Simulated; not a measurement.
# Infrared and Raman lines of WS₂

A single layer of WS₂ with a hexagonal cell, 3.1 Å from its lowest to its highest nuclei, with a = 3.146 Å in the plane. Zone-centre modes computed with PBEsol by linear response (a plane-wave cutoff of 420 eV and 12 × 12 × 1 k-points). Each line is drawn with a width of 12 cm⁻¹, chosen for the plot; the lines are those of transverse modes.

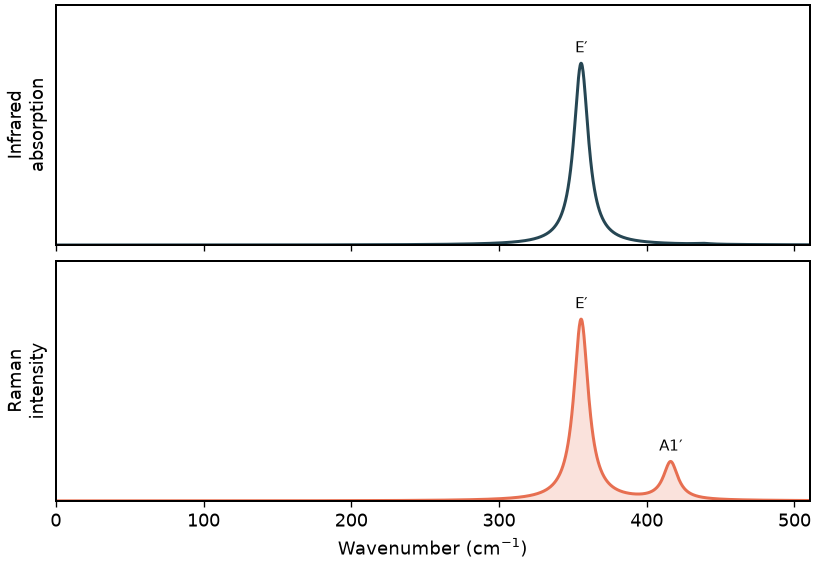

The primitive cell has three atoms, so there are 6 optical modes at the zone centre; they fall on four frequencies. Only the E′ mode at 355.6 cm⁻¹ shows in the infrared spectrum. In the Raman spectrum the E′ mode at 355.6 cm⁻¹ stands out. The crystal lacks a centre of inversion, which lets a mode appear in both spectra: 356 cm⁻¹. The mode at 295 cm⁻¹ has next to no strength in either spectrum.

| frequency (cm⁻¹) | modes | symmetry | infrared (strongest = 100) | Raman (strongest = 100) |
| --- | --- | --- | --- | --- |
| 295.3 | 2 | E″ | 0 | 0 |
| 355.6 | 2 | E′ | 100 | 100 |
| 416.2 | 1 | A1′ | 0 | 21 |
| 437.9 | 1 | A2″ | 0.4 | 0 |

Run time: 2.6 min on 8 threads of Arm Neoverse V1, shared host (DFPT phonons and Raman tensors, PBEsol, WS2, 3 atoms, k-mesh 12×12×1, cutoff 420 eV).
